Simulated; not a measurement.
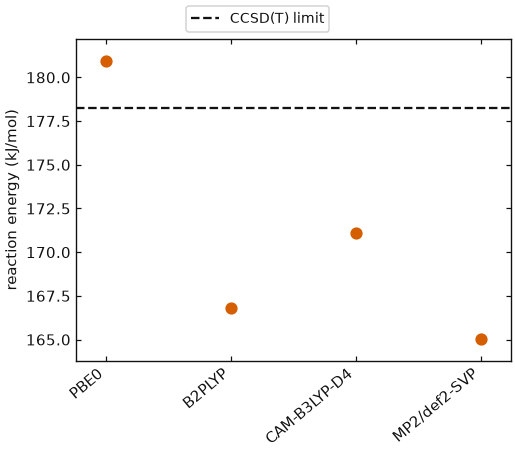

Electronic reaction energy of InSiNH₆ (N[SiH2][InH2]) → InH₃ ([InH3]) + SiNH₃ (N[SiH]) [singlet] (SMILES in brackets) at several levels (functionals in def2-TZVPP unless a basis is named), isolated molecules at PBE0-D4 triple-zeta geometries, minima by their frequencies, no zero-point or thermal terms. The line is frozen-core CCSD(T) at the basis limit (MP2 extrapolated from triple and quadruple zeta, plus CCSD(T) less MP2 in a smaller set). B2PLYP holds a correlation term that converges slowly with the basis, so part of the distance to the limit is basis error. No dispersion term is added to PBE0 and B2PLYP. The distance of MP2/def2-SVP to the limit includes basis error. Core potentials past Kr. The limit lies 9.8 kJ/mol from CCSD(T)/def2-TZVPP, so the line itself is uncertain by a part of that.

What range do the values span, the line included?

Answer. From 165.1 kJ/mol (MP2/def2-SVP) to 181.0 kJ/mol (PBE0).

What do zero-point energy and temperature add?

Answer. Zero-point change −11.1 kJ/mol; at 298.15 K and 1 bar the CCSD(T) limit plus thermal terms gives an enthalpy of reaction of 168.4 and a free energy of 131.1 kJ/mol (harmonic PBE0-D4 modes, ideal gas).

Caveats: outer-core shells are correlated without core-valence functions, which makes the correlated values less sure; spin-orbit coupling is left out, and with In it can shift these values.
